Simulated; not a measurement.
**Run report: GaSb, single-point calculation**

- system: GaSb (slab, 4 atoms in the cell)
- method: DFT PBE+D3(BJ), scalar-relativistic, plane waves, PAW, PAW set soft_1, no spin polarisation

Figures and captions count atoms from 1; the log counts them from 0 in places.

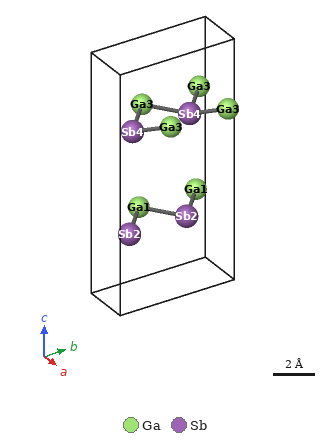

The input geometry (ball-and-stick view of the 1 × 2 repeat of the cell, with the vacuum cut short, seen slightly off an axis; atoms are numbered from 1 in the order of the input). Near neighbours in the crystal (not all of them lie inside the picture): Ga has 3 Sb at 2.61 Å; Sb has 3 Ga at 2.61 Å.

### The input
```yaml
crystal:
  lattice:
    - [4.3491655765, 0.0, 0.0]
    - [-2.1745827882, 3.7664878745, 0.0]
    - [0.0, 0.0, 18.910290391]
  atoms:
    - { symbol: Ga, position: [0.3333333333, 0.6666666667, 0.2752546411] }
    - { symbol: Sb, position: [0.6666666667, 0.3333333333, 0.2379656741] }
    - { symbol: Ga, position: [0.0, 1.8888888889, 0.5240686518] }
    - { symbol: Sb, position: [0.3333333333, 1.5555555556, 0.4867796848] }
basis:
  ecutwfc: 420
kpoints:
  mp_grid: { grid: [6, 6, 1] }
hamiltonian:
  xc: pbe
  pseudopotentials: { kind: paw, paw: { folder: soft_1 } }
  dispersion: d3bj
scf:
  occupations: { method: gaussian, width: 0.05 }
output:
  forces: true
  eigenvalues: true
  write_density: true
  write_potential: true
  elf: true
  volumetric_format: npy
efield:
  axis: 3
  dipole_correction: true
  ramp_width: 0.04
```

Run on 1 thread of Arm Neoverse V2, 24 GiB of memory available, shared host.

Launched with:
```bash
dft run input.yaml --threads 1 --pin off --max-ram 3072MiB --backend cpu --events-out ev --progress --plain --runs-dir out
```

### Log
```
Engine: dft, aarch64-unknown-linux-gnu
Pseudopotentials: kind: paw
Pseudopotential: Ga, paw, valence charge 13, recommended cutoff 420 eV (normal), [file]
Pseudopotential: Sb, paw, valence charge 15, recommended cutoff 420 eV (normal), [file]
Functional definition: PBE
  parameter kappa = 0.804
  parameter beta = 0.06672455060314922
  exchange = pbe_x(kappa = kappa, mu = beta*pi^2/3)
  correlation = pbe_c(beta = beta)
Crystal: 4 atoms, lattice volume = 309.771 Å³
Basis set: ecut = 420 eV, 6069 PW (Γ), exchange–correlation on 60×60×256 points (8 copies of the dense FFT grid, shifted against one another)
Bands: 34, of which v1, the nominal top of the filled ones, is band 28 counted from 1 (27 counted from 0)
Symmetry: 1 space group operations
Space group: P1 (ITA 1), of the structure as read, at distance tolerance 6.8e-5 Å
k-points: 20 of 36 (time reversal used)
Non-local potential: Ga, projectors of the file, l = 0: 2, l = 1: 2, l = 2: 3, l = 3: 1
Non-local potential: Sb, projectors of the file, l = 0: 2, l = 1: 2, l = 2: 2, l = 3: 1
PAW form: soft (Blöchl's): semilocal exchange-correlation on the pseudo side does not see the compensation charge
PAW one-centre angular grid: Ga, 590 points (default); XC on 64 Gauss nodes
PAW one-centre angular grid: Sb, 590 points (default); XC on 64 Gauss nodes
Initial density: superposition of atomic densities (neutral atoms: chi_scale 0, normalization atom)
Initial wavefunctions: pseudopotential atomic-orbital guess
Functional: x = pbe(κ = 0.804, μ = 0.2195149727645171), c = pbe(β = 0.06672455060314922)
iter 1 solved again at ethr=2.12e-3 eV; its pass at ethr=3.10e-3 eV (dr2=1.19e0 eV) is discarded
SCF iter   1: F=—  HF=-20535.340423 eV  |F-HF|=—  |Δ(HF+E_count)|=         —  Δρ=1.68e-2  dr2=1.19e0  ethr=2.12e-3  p=-0.000 e·Å  D=-5.63e-6 V/Å  ΔV_dip=0.00 eV  dr2_dipole=1.49e-1  V_vac-E_F(+/−)=5.48/5.48 eV  ⟨swp⟩=1.0  Hψ=3805  notcnv=0
efield: sawtooth ramp at fractional position 0.8610 (placed from the atoms, in the widest stretch of the axis that holds none; the zero of the levels goes with the place), width 0.0400; the density the first Hamiltonian is built on has a dipole p = -0.000 e·Å; the dipole correction subtracts the counter field D = -5.63e-6 V/Å, which shifts the + side's vacuum level by +0.00 eV against the − side's; the planar-averaged density in the ramp window peaks in size at 5.3e-6 e/Å³
preconditioner: auto → Resta (q_TF=auto, 2.052 Å⁻¹)  ε∞=1.9  [insulator: Δε(μ)=0.845 eV  Ē_g=13.038 eV  σ=0.050 eV  W_gap=1.00  n_scr=54 (ndim 8)  ℏωp=12.7 eV  f_vac=0.514  D(μ)=0.00/eV (n_scr^D=0)  ε∞_Penn≈1.9  vacuum switching on, ρ_ref=1.2e-2 e/Å³]
SCF iter   2: F=—  HF=-20535.230499 eV  |F-HF|=—  |Δ(HF+E_count)|=   1.10e-1  Δρ=9.53e-3  dr2=1.32e0  ethr=2.12e-3  p=0.207 e·Å  D=1.21e-1 V/Å  ΔV_dip=-2.29 eV  dr2_dipole=7.32e-1  V_vac-E_F(+/−)=3.57/5.86 eV  ⟨swp⟩=4.0  Hψ=2016  notcnv=0  defer=33
preconditioner: auto → LDOS  [insulator: Δε(μ)=0.100 eV  Ē_g=13.241 eV  σ=0.050 eV  W_gap=0.64  n_scr=54 (ndim 8)  ℏωp=12.7 eV  f_vac=0.523  D(μ)=1.98/eV (n_scr^D=6)  ε∞_Penn≈1.9  β→1.0]
SCF iter   3: F=—  HF=-20535.109523 eV  |F-HF|=—  |Δ(HF+E_count)|=   1.21e-1  Δρ=4.33e-3  dr2=7.25e-2  ethr=2.12e-3  p=0.074 e·Å  D=4.31e-2 V/Å  ΔV_dip=-0.81 eV  dr2_dipole=1.54e-2  V_vac-E_F(+/−)=4.21/5.03 eV  ⟨swp⟩=2.8  Hψ=983  notcnv=0  defer=30
SCF iter   4: F=—  HF=-20535.118675 eV  |F-HF|=—  |Δ(HF+E_count)|=   9.15e-3  Δρ=1.95e-3  dr2=3.38e-2  ethr=1.29e-4  p=0.093 e·Å  D=5.43e-2 V/Å  ΔV_dip=-1.03 eV  dr2_dipole=4.08e-3  V_vac-E_F(+/−)=3.87/4.89 eV  ⟨swp⟩=3.1  Hψ=1497  notcnv=0  defer=34
SCF iter   5: F=—  HF=-20535.108823 eV  |F-HF|=—  |Δ(HF+E_count)|=   9.85e-3  Δρ=6.66e-4  dr2=6.78e-3  ethr=6.04e-5  p=0.099 e·Å  D=5.78e-2 V/Å  ΔV_dip=-1.09 eV  dr2_dipole=1.28e-3  V_vac-E_F(+/−)=3.90/4.99 eV  ⟨swp⟩=2.6  Hψ=1152  notcnv=0  defer=34
SCF iter   6: F=—  HF=-20535.107989 eV  |F-HF|=—  |Δ(HF+E_count)|=   8.34e-4  Δρ=2.82e-4  dr2=6.85e-4  ethr=1.21e-5  p=0.104 e·Å  D=6.09e-2 V/Å  ΔV_dip=-1.15 eV  dr2_dipole=2.35e-4  V_vac-E_F(+/−)=3.82/4.97 eV  ⟨swp⟩=2.0  Hψ=732  notcnv=0  defer=34
SCF iter   7: F=—  HF=-20535.107972 eV  |F-HF|=—  |Δ(HF+E_count)|=   1.66e-5  Δρ=8.50e-5  dr2=1.39e-4  ethr=1.22e-6  p=0.106 e·Å  D=6.21e-2 V/Å  ΔV_dip=-1.17 eV  dr2_dipole=6.80e-5  V_vac-E_F(+/−)=3.82/4.99 eV  ⟨swp⟩=2.0  Hψ=906  notcnv=0  defer=34
SCF iter   8: F=—  HF=-20535.107952 eV  |F-HF|=—  |Δ(HF+E_count)|=   2.02e-5  Δρ=2.37e-5  dr2=1.38e-5  ethr=2.47e-7  p=0.108 e·Å  D=6.29e-2 V/Å  ΔV_dip=-1.19 eV  dr2_dipole=6.83e-6  V_vac-E_F(+/−)=3.81/5.00 eV  ⟨swp⟩=2.2  Hψ=820  notcnv=0  defer=33
SCF iter   9: F=—  HF=-20535.108016 eV  |F-HF|=—  |Δ(HF+E_count)|=   6.40e-5  Δρ=8.36e-6  dr2=8.54e-7  ethr=2.46e-8  p=0.108 e·Å  D=6.32e-2 V/Å  ΔV_dip=-1.20 eV  dr2_dipole=3.11e-7  V_vac-E_F(+/−)=3.80/5.00 eV  ⟨swp⟩=2.1  Hψ=897  notcnv=0  defer=33
SCF iter  10: F=-20535.108016 eV  HF=-20535.108016 eV  |F-HF|=1.29e-8  |Δ(HF+E_count)|=   1.99e-7  Δρ=3.05e-6  dr2=3.58e-8  ethr=1.79e-10  p=0.108 e·Å  D=6.33e-2 V/Å  ΔV_dip=-1.20 eV  dr2_dipole=3.78e-9  V_vac-E_F(+/−)=3.80/5.00 eV  ⟨swp⟩=16.6  Hψ=5680  notcnv=0
SCF 1 converged in 10 iterations: F = -20535.108016 eV  dr2 = 3.58e-8
  greatest PAW one-centre occupation: 0.995 electrons in one spin orbital (limit 2), on the Sb atom at site 3 (counted from 0), in its partial waves of l = 2
```

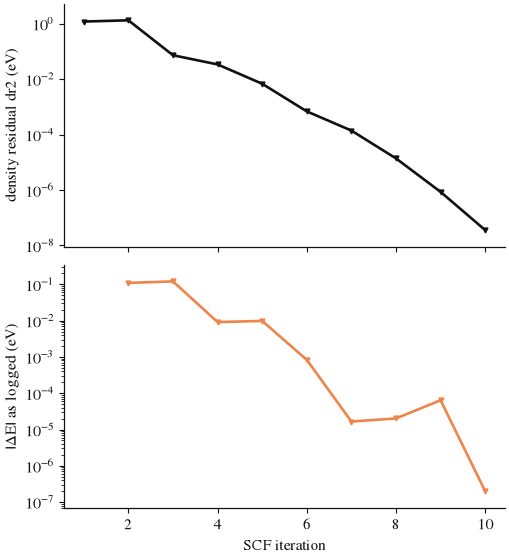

Convergence of the self-consistent field: density residual dr2 and size of the energy change against the SCF iteration. The residual falls almost steadily, with no more than small rises.

```
WARN: The output density's exchange-correlation potential varies sharply where the density is thin. Do not read a vacuum level from v_tot or v_xc, or from such a field of the output density. On a cell that repeats whose density bears no net charge and no dipole along the vacuum's axis use v_es (v_loc + v_h of the components); under efield.dipole_correction with no amplitude use v_es + v_field, which holds any external_charges[].barrier, or the levels of the report's work_function block, which leave it out; under a non-zero efield.amplitude the vacuum is tilted and has no level; on a cell that repeats and bears such a dipole with no correction it is tilted too, and efield.dipole_correction with no amplitude gives each side of its ramp a level where efield: is served; in a cell that repeats whose density bears a net charge (total_charge, or a fill off its count) it is curved and has none; of a slab under crystal.periodic whose density bears no net charge use v_es, which has a level on each side, short of where the two are joined; of another it falls or rises all the way out and has none; of a slab beside external_charges read slab_vacuum_level instead, which it has where they leave it neutral. The grid or the basis barely resolves most such structure, and the values can differ between equally converged runs; as a rule a tighter scf.convergence.dr2_threshold does not remove it. Where the density itself ripples (under the LDA too) a higher basis.ecutwfc lessens it. The files hold the spikes' plane waves up to the density's cutoff. Files: v_tot_of_output_density and the like, and their columns of v_z.tsv (output.write_potential); v_xc_of_output_density and the like, and their columns of v_comp_z.tsv (output.write_potential_components). Measured: with its Gaussian average of σ = 0.25 Å subtracted twice, the exchange-correlation potential is over 0.1 eV at 39 of the grid points where the equally averaged density (valence and model cores) is under 1e-3 e/Å³, and 0.217 eV at the most among them, at an averaged density of 3.7e-8 e/Å³. The input density's (outcome.potential() and, of a run that writes arrays, v_tot and v_xc) is over 0.1 eV, so measured, at 17 points of its own thin density, 0.136 eV at the most. See output.write_potential in the manual, Limitations
SCF converged after 10 iterations
Free energy (F): -20535.108016 eV
Harris-Foulkes:  -20535.108016 eV  (|F-HF|=1.29e-8)
Internal energy: -20535.108014 eV  (E = F + TS)
E sigma→0 (E₀):  -20535.108015 eV
Entropy (-TS):   -0.000002 eV (-0.000 meV/atom)
Fermi energy:    0.067798 eV
Dipole field:    D = 0.063354 V/Å  (p = 0.108456 e·Å, saw-weighted, corrected)
Work function:   Φ+ = 3.8014 eV   Φ− = 4.9994 eV
Levels:          The Fermi level and band energies are counted from a zero that moves with the ramp; work functions are not
--- Per-component energies (eV) ---
  E_band       = -937.160755
  E_kinetic    = 546.126219
  E_local      = -24784.741015  (includes V_loc(G=0)·N_el)
  E_nonlocal   = 590.349472
  E_hartree    = 12260.132662
  E_xc         = -321.100481
  E_vxc        = -288.822181  (∫ρ·V_xc dr)
  E_paw        = -13066.142064  (= ΣΔE_a)
  E_vpaw       = -1520.440763  (= ΣTr[D̂ρ^β])
  E_aug_tail   = -0.000106  (compensation charges beyond the density's cutoff)
  E_efield     = 0.003436  (sawtooth field / dipole correction)
  E_vefield    = 0.096218  (∫n·V_field dr)
  E_ewald      = 4241.003985
  E_disp       = -0.740121  (pairwise vdW)
  E_smearing   = -0.000002  (= −TS)
  E_closure    = 0.000000  (closes the sum)
  Σ components = -20535.108016   (vs F -20535.108016, Δ=0.00e0)
--- Forces (eV/Å), atoms counted from 1 ---
  atom   1  Ga     0.00326789    -0.00967228     0.20795688
  atom   2  Sb     0.01406443    -0.01604309     0.03004673
  atom   3  Ga     0.00963966    -0.01318501    -0.01819767
  atom   4  Sb    -0.02697176     0.03889988    -0.21979487
  max |Σ_I F_I| component: 1.11e-5 eV/Å
--- Band table (eV; the first three rows and the last of 20) ---
  k-point 0: bands = ["-28.8183", "-28.8179", "-28.7908", "-28.7842", "-28.7841", "-28.1060", "-28.1057", "-28.0681", "-28.0646", "-28.0643", "-15.3116", "-15.2560", "-15.2559", "-15.1936", "-15.1928", "-14.6210", "-14.5667", "-14.5665", "-14.5064", "-14.5061", "-10.7035", "-9.9992", "-3.4779", "-2.4473", "-0.7676", "-0.7668", "-0.0702", "-0.0687", "0.1989", "0.8742", "2.0739", "3.4572", "3.4649", "3.5997"]
  k-point 1: bands = ["-28.8182", "-28.8172", "-28.7902", "-28.7845", "-28.7841", "-28.1062", "-28.1047", "-28.0675", "-28.0650", "-28.0643", "-15.3069", "-15.2600", "-15.2561", "-15.1960", "-15.1884", "-14.6165", "-14.5705", "-14.5668", "-14.5085", "-14.5018", "-10.4584", "-9.7538", "-3.7994", "-3.0660", "-2.1261", "-1.3287", "-1.2095", "-0.5120", "1.4581", "2.0394", "2.3034", "3.4060", "3.7268", "4.2758"]
  k-point 2: bands = ["-28.8188", "-28.8152", "-28.7888", "-28.7851", "-28.7840", "-28.1067", "-28.1026", "-28.0661", "-28.0656", "-28.0642", "-15.2971", "-15.2684", "-15.2566", "-15.2010", "-15.1791", "-14.6072", "-14.5787", "-14.5673", "-14.5132", "-14.4926", "-9.7966", "-9.0909", "-5.4822", "-4.7930", "-2.0197", "-1.8472", "-1.1504", "-1.0122", "1.0042", "1.6564", "2.0320", "2.7024", "4.3697", "5.1536"]
  k-point 19: bands = ["-28.8194", "-28.8139", "-28.7881", "-28.7854", "-28.7841", "-28.1068", "-28.1020", "-28.0661", "-28.0649", "-28.0644", "-15.2925", "-15.2727", "-15.2571", "-15.2026", "-15.1748", "-14.6018", "-14.5835", "-14.5674", "-14.5161", "-14.4878", "-9.2596", "-8.5541", "-6.4847", "-5.8001", "-2.1017", "-1.4535", "-1.3983", "-0.7323", "0.5111", "1.3402", "1.5421", "2.3198", "4.9260", "5.4037"]
```

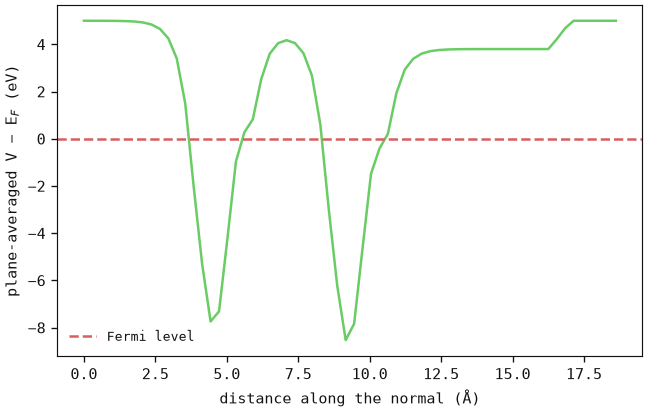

Plane average of the electrostatic potential energy of an electron across the cell, from the Fermi level. The vacuum level lies 3.80 eV above the Fermi level on the upper side and 5.00 eV on the lower.

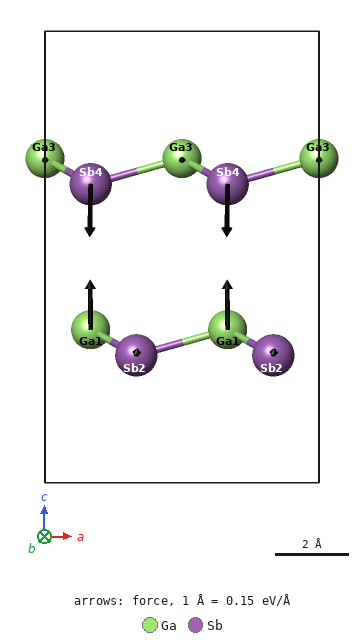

Forces on the atoms as black arrows (ball-and-stick view of the 2 × 1 repeat of the cell, with the vacuum cut short, along the b axis; atoms are numbered from 1 in the order of the input). The largest act on Sb4 (0.22 eV/Å); Ga1 (0.21 eV/Å). The geometry is not a stationary point of this energy.

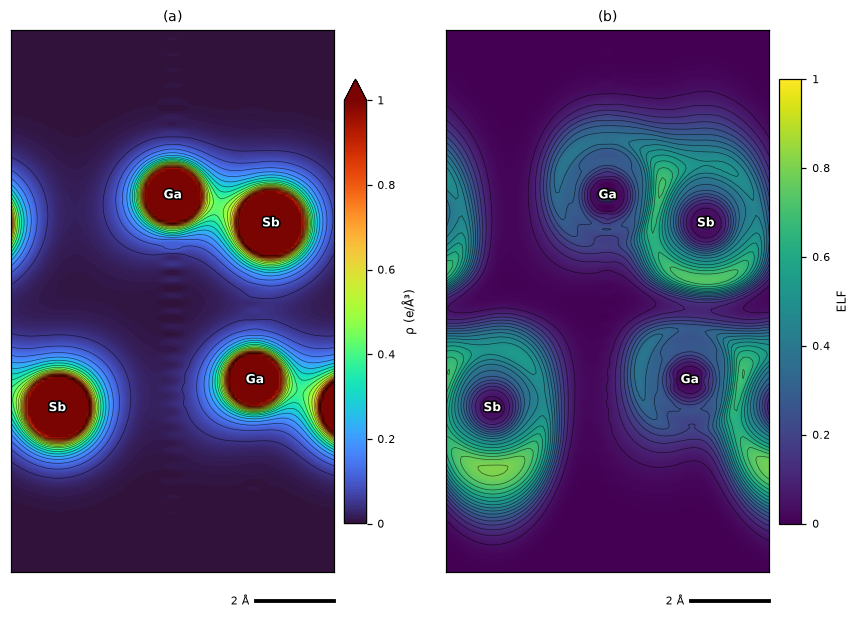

(a) valence electron density; (b) electron localisation function on the (110) plane of the calculation cell, a cut from vacuum to vacuum. Atoms in the plane: Ga and Sb. Ga–Sb (2.61 Å): the density is about 0.44 e/Å³ at the midpoint; the ELF peaks at about 0.70 between the atoms. The density dies away to nearly zero in the vacuum. The fields are those of the smooth PAW valence density.

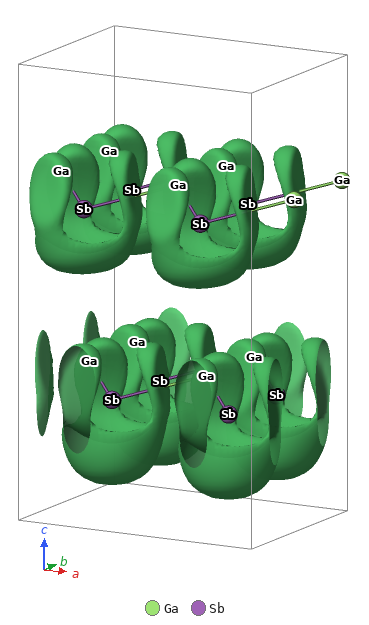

Isosurface of the ELF at 0.6 (green), seen slightly off an axis. Only the valence region is drawn (cores and ρ < 0.01 e/Å³ removed). Sticks mark near contacts. Counts are for one cell; the picture repeats the cell along the surface.  Values along the shortest contacts: Ga–Sb (2.61 Å): the ELF peaks at about 0.70 between the atoms.

### Results in brief

| quantity | value |
| --- | --- |
| outcome | converged |
| electrons treated | 56 |
| free energy | −20535.1080 eV |
| work function, top face | 3.80 eV |
| work function, bottom face | 5.00 eV |
| Fermi energy | 0.068 eV |
| gap on the k-point mesh | 0.27 eV |
| work function (upper face) | 3.80 eV |
| largest force (length of the vector) | 0.225 eV/Å |
| wall time | 23 s |
| peak memory | 0.49 GiB |

The program warns: the exchange-correlation potential is rough where the density is thin.
